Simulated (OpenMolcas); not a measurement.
## Run report: C2H8Cl2MnN2, single-point calculation (part 1 of 4)

- system: C2H8Cl2MnN2 (Mn(en)Cl2), multiplicity 6
- method: CASSCF/ANO-RCC-VDZ, DKH2 (OpenMolcas 26.06)

The geometry comes from this level: GFN2-xTB.

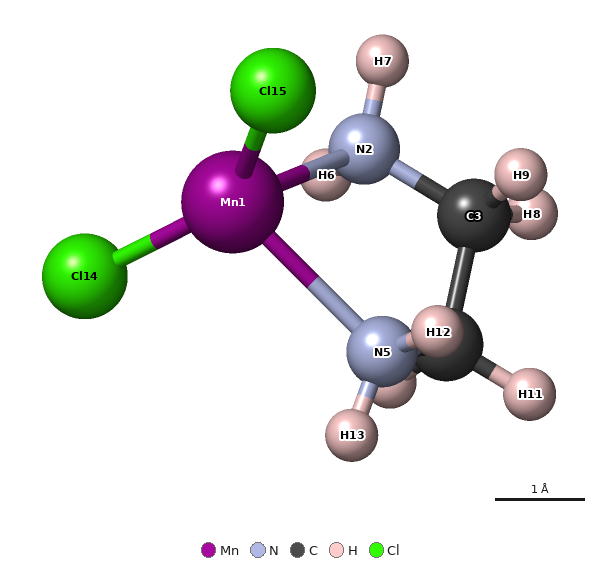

*The structure as given in the input (ball-and-stick view, seen at a tilt; atoms are numbered from 1 in the order of the input). Sticks mark near contacts.*

Bond lengths as drawn: Cl–Mn 2.12 Å, C–C 1.53 Å, C–H 1.09 to 1.10 Å, C–N 1.47 Å, H–N 1.02 Å and Mn–N 2.39 Å.

Input file
```
>>> EXPORT MOLCAS_PRINT=2

&GATEWAY
  Coord
  15
  angstrom
  Mn      -1.639650      -0.002860      -1.149880
  N       -0.939290       0.048120       1.139560
  C        0.472830      -0.356820       1.159000
  C        1.250800       0.357660       0.048810
  N        0.751270      -0.046770      -1.271920
  H       -1.026230       1.012070       1.463290
  H       -1.479310      -0.542600       1.768340
  H        0.947170      -0.133260       2.124840
  H        0.513230      -1.436470       0.987210
  H        1.104920       1.437060       0.145440
  H        2.319510       0.132890       0.164930
  H        1.028660      -1.009780      -1.465400
  H        1.156240       0.546420      -1.993700
  Cl      -2.237250       1.989210      -1.551470
  Cl      -2.222910      -1.994880      -1.569050
  Basis=ANO-RCC-MB
  Group=NoSym

&SEWARD

&RASSCF
  FileOrb=$CurrDir/step1.RasOrb
  Spin=6
  Nactel=5 0 0
  Inactive=44
  Ras2=5
  OrbListing=Nothing
>>> COPY $Project.RunFile RUNFIL1
>>> COPY $Project.RasOrb INPORB

&GATEWAY
  Coord
  15
  angstrom
  Mn      -1.639650      -0.002860      -1.149880
  N       -0.939290       0.048120       1.139560
  C        0.472830      -0.356820       1.159000
  C        1.250800       0.357660       0.048810
  N        0.751270      -0.046770      -1.271920
  H       -1.026230       1.012070       1.463290
  H       -1.479310      -0.542600       1.768340
  H        0.947170      -0.133260       2.124840
  H        0.513230      -1.436470       0.987210
  H        1.104920       1.437060       0.145440
  H        2.319510       0.132890       0.164930
  H        1.028660      -1.009780      -1.465400
  H        1.156240       0.546420      -1.993700
  Cl      -2.237250       1.989210      -1.551470
  Cl      -2.222910      -1.994880      -1.569050
  Basis=ANO-RCC-VDZ
  Group=NoSym
  RICD

&SEWARD
>>> COPY $Project.RunFile RUNFIL2

&EXPBAS

&RASSCF
  FileOrb=$Project.ExpOrb
  Spin=6
  Nactel=5 0 0
  Inactive=44
  Ras2=5
  OrbListing=Nothing
```

Command:
```bash
export MOLCAS_MEM=1860
pymolcas step2.input > step2.log
```

Output
```
--- Start Module: gateway ---

                                              &GATEWAY

                       available to each process: 1.9 GB of memory, 1 thread

++    Symmetry information:
      ---------------------

                    Character Table for C1

                             E
                    a        1  x, y, xy, Rz, z, xz, Ry, yz, Rx, I
--

++    Basis set information:
      ----------------------

      Basis set label: MN.ANO-RCC...4S3P1D.

      Electronic valence basis set:
      ------------------
      Associated Effective Charge  25.000000 au
      Associated Actual Charge     25.000000 au
      Nuclear Model: Point charge

      Shell  nPrim  nBasis  Cartesian Spherical Contaminant
         s      21       4        X
         p      15       3        X
         d      10       1                 X

      Basis set label: N.ANO-RCC...2S1P.

      Electronic valence basis set:
      ------------------
      Associated Effective Charge   7.000000 au
      Associated Actual Charge      7.000000 au
      Nuclear Model: Point charge

      Shell  nPrim  nBasis  Cartesian Spherical Contaminant
         s      14       2        X
         p       9       1        X

      Basis set label: C.ANO-RCC...2S1P.

      Electronic valence basis set:
      ------------------
      Associated Effective Charge   6.000000 au
      Associated Actual Charge      6.000000 au
      Nuclear Model: Point charge

      Shell  nPrim  nBasis  Cartesian Spherical Contaminant
         s      14       2        X
         p       9       1        X

      Basis set label: N.ANO-RCC...2S1P.

      Electronic valence basis set:
      ------------------
      Associated Effective Charge   7.000000 au
      Associated Actual Charge      7.000000 au
      Nuclear Model: Point charge

      Shell  nPrim  nBasis  Cartesian Spherical Contaminant
         s      14       2        X
         p       9       1        X

      Basis set label: H.ANO-RCC...1S.

      Electronic valence basis set:
      ------------------
      Associated Effective Charge   1.000000 au
      Associated Actual Charge      1.000000 au
      Nuclear Model: Point charge

      Shell  nPrim  nBasis  Cartesian Spherical Contaminant
         s       8       1        X

      Basis set label: CL.ANO-RCC...3S2P.

      Electronic valence basis set:
      ------------------
      Associated Effective Charge  17.000000 au
      Associated Actual Charge     17.000000 au
      Nuclear Model: Point charge

      Shell  nPrim  nBasis  Cartesian Spherical Contaminant
         s      17       3        X
         p      12       2        X
--

++    Molecular structure info:
      -------------------------

                    ************************************************
                    **** Cartesian Coordinates / bohr, angstrom ****
                    ************************************************

     Center  Label                x              y              z                     x              y              z
        1      MN1             -3.098489      -0.005405      -2.172958             -1.639650      -0.002860      -1.149880
        2      N2              -1.775001       0.090934       2.153456             -0.939290       0.048120       1.139560
        3      C3               0.893519      -0.674292       2.190193              0.472830      -0.356820       1.159000
        4      C4               2.363669       0.675879       0.092238              1.250800       0.357660       0.048810
        5      N5               1.419695      -0.088382      -2.403580              0.751270      -0.046770      -1.271920
        6      H6              -1.939294       1.912535       2.765217             -1.026230       1.012070       1.463290
        7      H7              -2.795491      -1.025365       3.341678             -1.479310      -0.542600       1.768340
        8      H8               1.789892      -0.251825       4.015366              0.947170      -0.133260       2.124840
        9      H9               0.969864      -2.714535       1.865557              0.513230      -1.436470       0.987210
       10      H10              2.087996       2.715650       0.274842              1.104920       1.437060       0.145440
       11      H11              4.383239       0.251126       0.311673              2.319510       0.132890       0.164930
       12      H12              1.943886      -1.908208      -2.769205              1.028660      -1.009780      -1.465400
       13      H13              2.184977       1.032584      -3.767547              1.156240       0.546420      -1.993700
       14      CL14            -4.227790       3.759062      -2.931853             -2.237250       1.989210      -1.551470
       15      CL15            -4.200691      -3.769777      -2.965075             -2.222910      -1.994880      -1.569050

                    ***************************************
                    *    InterNuclear Distances / bohr    *
                    ***************************************

               1 MN1           2 N2            3 C3            4 C4            5 N5            6 H6
    1 MN1      0.000000
    2 N2       4.525347        0.000000
    3 C3       5.951523        2.776314        0.000000
    4 C4       5.952347        4.660405        2.895811        0.000000
    5 N5       4.524827        5.568197        4.660783        2.775661        0.000000
    6 H6       5.422896        1.928594        3.879067        5.214368        6.480968        0.000000
    7 H7       5.616346        1.923381        3.880460        6.330090        7.187052        3.113943
    8 H8       7.890016        4.036416        2.076829        4.071952        6.431689        4.489337
    9 H9       6.340386        3.935457        2.067319        4.072132        5.032351        5.539166
   10 H10      6.347873        5.033992        4.072720        2.066399        3.934866        4.802710
   11 H11      7.887677        6.429754        4.069813        2.075386        4.033666        6.982448
   12 H12      5.422335        6.485312        5.217417        3.878347        1.928787        7.765757
   13 H13      5.615617        7.185152        6.330557        3.880349        1.924221        7.775663
   14 CL14     4.002805        6.732883        8.492219        7.880259        6.853903        6.411200
   15 CL15     4.001599        6.854810        7.880976        8.497167        6.742157        8.380861

               7 H7            8 H8            9 H9           10 H10          11 H11          12 H12
    7 H7       0.000000
    8 H8       4.698718        0.000000
    9 H9       4.382936        3.370321        0.000000
   10 H10      6.873800        4.783962        5.767798        0.000000
   11 H11      7.895855        4.549258        4.781299        3.367993        0.000000
   12 H12      7.783572        6.985536        4.804154        5.537783        4.483856        0.000000
   13 H13      8.920835        7.898071        6.873809        4.379843        4.699262        3.114975
   14 CL14     8.018692       10.028138        9.588441        7.159662        9.847634        8.380572
   15 CL15     7.020080        9.848331        7.154242        9.597156       10.029386        6.423366

              13 H13          14 CL14         15 CL15
   13 H13      0.000000
   14 CL14     7.018236        0.000000
   15 CL15     8.030155        7.528961        0.000000

                    *******************************************
                    *    InterNuclear Distances / angstrom    *
                    *******************************************

               1 MN1           2 N2            3 C3            4 C4            5 N5            6 H6
    1 MN1      0.000000
    2 N2       2.394711        0.000000
    3 C3       3.149410        1.469162        0.000000
    4 C4       3.149847        2.466180        1.532397        0.000000
    5 N5       2.394435        2.946563        2.466380        1.468816        0.000000
    6 H6       2.869673        1.020568        2.052714        2.759325        3.429580        0.000000
    7 H7       2.972042        1.017809        2.053451        3.349739        3.803224        1.647828
    8 H8       4.175217        2.135979        1.099011        2.154784        3.403503        2.375655
    9 H9       3.355188        2.082554        1.093978        2.154880        2.663005        2.931201
   10 H10      3.359150        2.663874        2.155191        1.093491        2.082241        2.541485
   11 H11      4.173979        3.402480        2.153652        1.098247        2.134524        3.694952
   12 H12      2.869376        3.431879        2.760938        2.052333        1.020670        4.109462
   13 H13      2.971656        3.802219        3.349986        2.053392        1.018254        4.114704
   14 CL14     2.118193        3.562888        4.493889        4.170053        3.626929        3.392661
   15 CL15     2.117555        3.627409        4.170433        4.496507        3.567796        4.434961

               7 H7            8 H8            9 H9           10 H10          11 H11          12 H12
    7 H7       0.000000
    8 H8       2.486455        0.000000
    9 H9       2.319350        1.783497        0.000000
   10 H10      3.637458        2.531564        3.052187        0.000000
   11 H11      4.178306        2.407364        2.530155        1.782265        0.000000
   12 H12      4.118889        3.696586        2.542249        2.930469        2.372755        0.000000
   13 H13      4.720703        4.179479        3.637463        2.317713        2.486742        1.648374
   14 CL14     4.243309        5.306662        5.073985        3.788730        5.211143        4.434807
   15 CL15     3.714866        5.211512        3.785862        5.078596        5.307322        3.399099

              13 H13          14 CL14         15 CL15
   13 H13      0.000000
   14 CL14     3.713891        0.000000
   15 CL15     4.249375        3.984155        0.000000

                    **************************************
                    *    Valence Bond Angles / degree    *
                    **************************************
                          Atom centers                 Phi
                      3 C3       2 N2       6 H6       109.76
                      3 C3       2 N2       7 H7       109.99
                      6 H6       2 N2       7 H7       107.88
                      2 N2       3 C3       4 C4       110.48
                      2 N2       3 C3       8 H8       111.74
                      2 N2       3 C3       9 H9       107.78
                      4 C4       3 C3       8 H8       108.83
                      4 C4       3 C3       9 H9       109.12
                      8 H8       3 C3       9 H9       108.83
                      3 C3       4 C4       5 N5       110.51
                      3 C3       4 C4      10 H10      109.18
                      3 C3       4 C4      11 H11      108.78
                      5 N5       4 C4      10 H10      107.81
                      5 N5       4 C4      11 H11      111.69
                     10 H10      4 C4      11 H11      108.81
                      4 C4       5 N5      12 H12      109.74
                      4 C4       5 N5      13 H13      109.98
                     12 H12      5 N5      13 H13      107.89

           ***************************************************************
           *              Valence Dihedral Angles / degree               *
           ***************************************************************
                    Atom centers                       Phi1     Phi2     Theta
           6 H6       2 N2       3 C3       8 H8        109.76   111.74    50.22
           6 H6       2 N2       3 C3       9 H9        109.76   107.78   169.75
           7 H7       2 N2       3 C3       8 H8        109.99   111.74   -68.32
           7 H7       2 N2       3 C3       9 H9        109.99   107.78    51.21
           4 C4       3 C3       2 N2       6 H6        110.48   109.76   -71.10
           4 C4       3 C3       2 N2       7 H7        110.48   109.99   170.36
           2 N2       3 C3       4 C4       5 N5        110.48   110.51   -63.94
           2 N2       3 C3       4 C4      10 H10       110.48   109.18    54.48
           2 N2       3 C3       4 C4      11 H11       110.48   108.78   173.10
           8 H8       3 C3       4 C4      10 H10       108.83   109.18   -68.55
           8 H8       3 C3       4 C4      11 H11       108.83   108.78    50.07
           9 H9       3 C3       4 C4      10 H10       109.12   109.18   172.81
           9 H9       3 C3       4 C4      11 H11       109.12   108.78   -68.57
           5 N5       4 C4       3 C3       8 H8        110.51   108.83   173.03
           5 N5       4 C4       3 C3       9 H9        110.51   109.12    54.40
           3 C3       4 C4       5 N5      12 H12       110.51   109.74   -71.28
           3 C3       4 C4       5 N5      13 H13       110.51   109.98   170.18
          10 H10      4 C4       5 N5      12 H12       107.81   109.74   169.48
          10 H10      4 C4       5 N5      13 H13       107.81   109.98    50.94
          11 H11      4 C4       5 N5      12 H12       111.69   109.74    49.98
          11 H11      4 C4       5 N5      13 H13       111.69   109.98   -68.56
--

            Nuclear Potential Energy            697.87207716 au

--- Stop Module: gateway /rc=_RC_ALL_IS_WELL_ ---

--- Start Module: seward ---

                                              &SEWARD

                       available to each process: 1.9 GB of memory, 1 thread

               SEWARD will generate:
                  Multipole Moment integrals up to order  2
                  Kinetic Energy integrals
                  Nuclear Attraction integrals (point charge)
                  One-Electron Hamiltonian integrals
                  Velocity integrals
                  Relativistic Douglas-Kroll-Hess integrals:
                    - Parametrization         : EXP
                    - DKH order of Hamiltonian: 2
                    - DKH order of Properties : 0
                         - multipole moment operators
                         - electric potential operators
                         - contact operators
                  Orbital angular momentum around ( -2.2826  -0.0033  -1.5984 )
                  Velocity quadrupole around ( -2.2826  -0.0033  -1.5984 )
                  Atomic mean-field integrals
                  Two-Electron Repulsion integrals

                   Integrals are discarded if absolute value <: 1.00E-14
                   Integral cutoff threshold is set to       <: 1.00E-16

            Nuclear Potential Energy            697.87207716 au

      Basis set specifications :
      Symmetry species         a
      Basis functions           64

--- Stop Module: seward /rc=_RC_ALL_IS_WELL_ ---
--- Module seward spent 16 seconds ---

--- Start Module: rasscf ---

                                              &RASSCF

                       available to each process: 1.9 GB of memory, 1 thread

      Header of the ONEINT file:
      --------------------------

      OrdInt status: non-squared

      Cartesian coordinates in angstrom:
      -----------------------------------------------------
      No.  Label        X            Y            Z
      -----------------------------------------------------
       1   MN1       -1.63965000  -0.00286000  -1.14988000
       2   N2        -0.93929000   0.04812000   1.13956000
       3   C3         0.47283000  -0.35682000   1.15900000
       4   C4         1.25080000   0.35766000   0.04881000
       5   N5         0.75127000  -0.04677000  -1.27192000
       6   H6        -1.02623000   1.01207000   1.46329000
       7   H7        -1.47931000  -0.54260000   1.76834000
       8   H8         0.94717000  -0.13326000   2.12484000
       9   H9         0.51323000  -1.43647000   0.98721000
      10   H10        1.10492000   1.43706000   0.14544000
      11   H11        2.31951000   0.13289000   0.16493000
      12   H12        1.02866000  -1.00978000  -1.46540000
      13   H13        1.15624000   0.54642000  -1.99370000
      14   CL14      -2.23725000   1.98921000  -1.55147000
      15   CL15      -2.22291000  -1.99488000  -1.56905000
      -----------------------------------------------------
      Nuclear repulsion energy =  697.87207716

++    Wave function specifications:
      -----------------------------

      Number of closed shell electrons          88
      Number of electrons in active shells       5
      Max number of holes in RAS1 space          0
      Max nr of electrons in RAS3 space          0
      Number of inactive orbitals               44
      Number of active orbitals                  5
      Number of secondary orbitals              15
      Spin quantum number                      2.5
      State symmetry                             1
--

++    Orbital specifications:
      -----------------------
```

Cost: the OpenMolcas run behind this (15 atoms in its input) took 31 s of wall time on one thread of Arm Neoverse V1. The host was shared with other jobs, which can slow a run.
